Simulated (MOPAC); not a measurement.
**AM1 run of C2H6GaN (SMILES CC#[N+][GaH3-])**

Aim: the vertical ionisation energy of C2H6GaN at AM1, from 2 runs. 

The calculation is run with MOPAC 23.2.5.

7 further runs of the same task are left out: 7 set aside as unsound or not needed.

## (1) The molecule

C2H6GaN has 10 atoms, charge 0, and is taken as a singlet. As SMILES, `CC#[N+][GaH3-]`. The shape was relaxed beforehand at AM1.

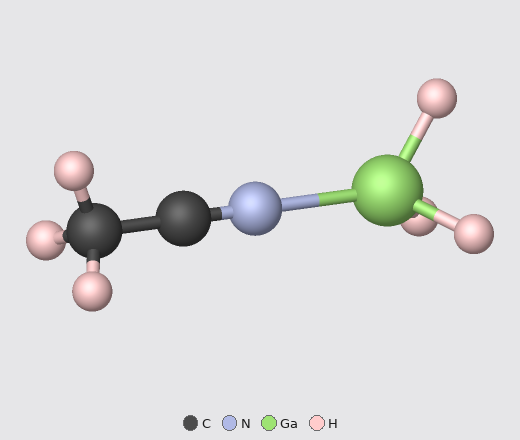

Viewed from a chosen angle; carbon dark grey, nitrogen light blue, gallium green, hydrogen pink.

## (2) The harmonic vibrations at AM1

c2h6gan.mop

```
AM1 THERMO FORCE AUX(PRECISION=9) THREADS=1
C2H6GaN
CC#[N+][GaH3-]
C     -1.083296 +1     1.045582 +1    -1.771859 +1
C     -0.406231 +1     0.395996 +1    -0.681602 +1
N      0.139807 +1    -0.128967 +1     0.198688 +1
Ga     1.142494 +1    -1.089391 +1     1.822428 +1
H     -2.056478 +1     1.473835 +1    -1.416838 +1
H     -0.446917 +1     1.873862 +1    -2.178578 +1
H     -1.287178 +1     0.307082 +1    -2.590067 +1
H      1.187737 +1    -2.637790 +1     2.065585 +1
H      0.827953 +1    -0.854324 +1     3.340509 +1
H      2.678901 +1    -0.991474 +1     2.119407 +1
```

Command:

```
$ mopac c2h6gan.mop
```

c2h6gan.out, shortened:

```text
MOPAC v23.2.5
AM1 CALCULATION RESULTS
[...]
           Empirical Formula: C2 H6 N Ga  =    10 atoms
      MOLECULAR POINT GROUP   :   C3
[...]
 DIPOLE           X         Y         Z       TOTAL
 POINT-CHG.    -4.924     0.000     0.005     4.924
 HYBRID        -0.577    -0.000     0.001     0.577
 SUM           -5.501     0.000     0.006     5.501
          GRADIENT NORM =   0.14621
[...]
          ZERO POINT ENERGY      39.736 KCAL/MOL
[...]
 FREQUENCY            27.17         C  1 -- H  7         +30.1% (999.0%)      0.0%
[...]
 FREQUENCY            93.94         C  1 -- C  2         +30.0% (490.7%)      0.0%
[...]
 FREQUENCY          1697.23         Ga 4 -- H  9         +66.6% ( 80.6%)     99.8%
[...]
 FREQUENCY          2559.15         C  2 -- N  3         +62.3% ( 98.7%)    100.0%
[...]
 FREQUENCY          3037.84         C  1 -- H  5         +63.5% ( 82.1%)     99.3%
[...]
 FREQUENCY          3132.16         C  1 -- H  5         +33.2% ( 55.5%)     96.3%
[...]
   TEMP. (K)   PARTITION FUNCTION   H.O.F.    ENTHALPY  HEAT CAPACITY ENTROPY
                                   KCAL/MOL   CAL/MOLE    CAL/K/MOL  CAL/K/MOL
 298.00  VIB.     0.2941D+03                  3150.6866    18.5099    21.8676
         ROT.     0.2788D+05                   888.2803     2.9808    23.3214
         INT.     0.8199D+07                  4038.9669    21.4907    45.1890
         TRA.     0.1174D+28                  1480.4672     4.9680    40.1014
         TOT.                        3.732    5519.4340    26.4587    85.2904
 200.00  VIB.     0.4738D+02                  1545.0374    14.0993    15.3922
         ROT.     0.1533D+05                   596.1613     2.9808    22.1327
[...]
           FORCE CONSTANT IN CARTESIAN COORDINATES (Millidynes/A)
    ATOM   CHEMICAL       X               Y               Z
   NUMBER   SYMBOL  FORCE CONSTANT  FORCE CONSTANT  FORCE CONSTANT
      1       C        9.741179        7.744128        7.744134
      2       C       29.433731        1.865791        1.865873
      3       N       23.712964        0.509620        0.509689
      4      Ga        2.822853        1.910945        1.910947
      5       H        1.305180        1.468686        3.831305
      6       H        1.299936        4.677797        0.627437
      7       H        1.296309        1.810566        3.498295
      8       H        0.633813        0.717037        0.508961
      9       H        0.629880        0.125005        1.104926
     10       H        0.633371        0.999142        0.227297
[...]
 * JOB ENDED NORMALLY *
[...]
```

Wall time 0.06 s (1 thread of Intel Xeon 6975P-C (Granite Rapids), shared host).

## (3) The doublet cation: the energy at AM1

input.mop

```
DISP CHARGE=1 UHF 1SCF AM1 AUX(PRECISION=9) THREADS=1
C2H6GaN

C -1.083296 1 1.045582 1 -1.771859 1
C -0.406231 1 0.395996 1 -0.681602 1
N 0.139807 1 -0.128967 1 0.198688 1
Ga 1.142494 1 -1.089391 1 1.822428 1
H -2.056478 1 1.473835 1 -1.416838 1
H -0.446917 1 1.873862 1 -2.178578 1
H -1.287178 1 0.307082 1 -2.590067 1
H 1.187737 1 -2.637790 1 2.065585 1
H 0.827953 1 -0.854324 1 3.340509 1
H 2.678901 1 -0.991474 1 2.119407 1
```

Command:

```
$ mopac input.mop
```

input.out, shortened:

```text
MOPAC v23.2.5
AM1 CALCULATION RESULTS
[...]
           Empirical Formula: C2 H6 N Ga  =    10 atoms
      MOLECULAR POINT GROUP   :   C3
[...]
     SCF FIELD WAS ACHIEVED
[...]
                              SUM =        243.73483 KCAL/MOL = FINAL HEAT OF FORMATION
          TOTAL ENERGY            =       -595.14103 EV
          ELECTRONIC ENERGY       =      -1724.64443 EV
          CORE-CORE REPULSION     =       1129.50340 EV
          COSMO AREA              =        125.44 SQUARE ANGSTROMS
          COSMO VOLUME            =        103.44 CUBIC ANGSTROMS
          IONIZATION POTENTIAL    =         16.810820 EV
          ALPHA SOMO LUMO (EV)    =        -16.811 -5.526
          BETA  SOMO LUMO (EV)    =        -16.818 -9.639
          NO. OF ALPHA ELECTRONS  =         11
          NO. OF BETA  ELECTRONS  =         10
          MOLECULAR WEIGHT        =        113.8111         POINT GROUP:  C3
[...]
              NET ATOMIC CHARGES AND DIPOLE CONTRIBUTIONS
  ATOM NO.   TYPE          CHARGE      No. of ELECS.   s-Pop       p-Pop
    1          C          -0.174270        4.1743     1.20902     2.96525
    2          C           0.133995        3.8660     1.28107     2.58493
    3          N          -0.174319        5.1743     1.66445     3.50987
    4         Ga           0.254990        2.7450     0.12520     2.61981
    5          H           0.160184        0.8398     0.83982
    6          H           0.159264        0.8407     0.84074
    7          H           0.160729        0.8393     0.83927
    8          H           0.128346        0.8717     0.87165
    9          H           0.222853        0.7771     0.77715
   10          H           0.128227        0.8718     0.87177
 DIPOLE           X         Y         Z       TOTAL
 POINT-CHG.    -0.450     0.394     0.214     0.635
 HYBRID        -0.239     0.220    -0.099     0.340
 SUM           -0.690     0.613     0.116     0.930
[...]
                    (S**2)  =    0.754219
[...]
 * JOB ENDED NORMALLY *
[...]
```

It took 0.04 s on 1 thread of Intel Xeon 6975P-C (Granite Rapids), shared host.

## (4) What came out

Level: AM1.

| quantity | value |
| --- | --- |
| run 2, AM1: heat of formation | 3.7 kcal/mol |
| doublet cation: total energy | -21.87103 Eh |
| doublet cation: HOMO energy (over α and β) | -16.81 eV |
| doublet cation: LUMO energy (over α and β) | -9.64 eV |
| doublet cation: heat of formation | 243.7 kcal/mol |
| doublet cation: ⟨S²⟩ | 0.754 |
| vertical ionisation energy (to the doublet cation) | 10.407 eV |

In words: Removing an electron at fixed nuclei costs 10.41 eV (1004 kJ/mol).
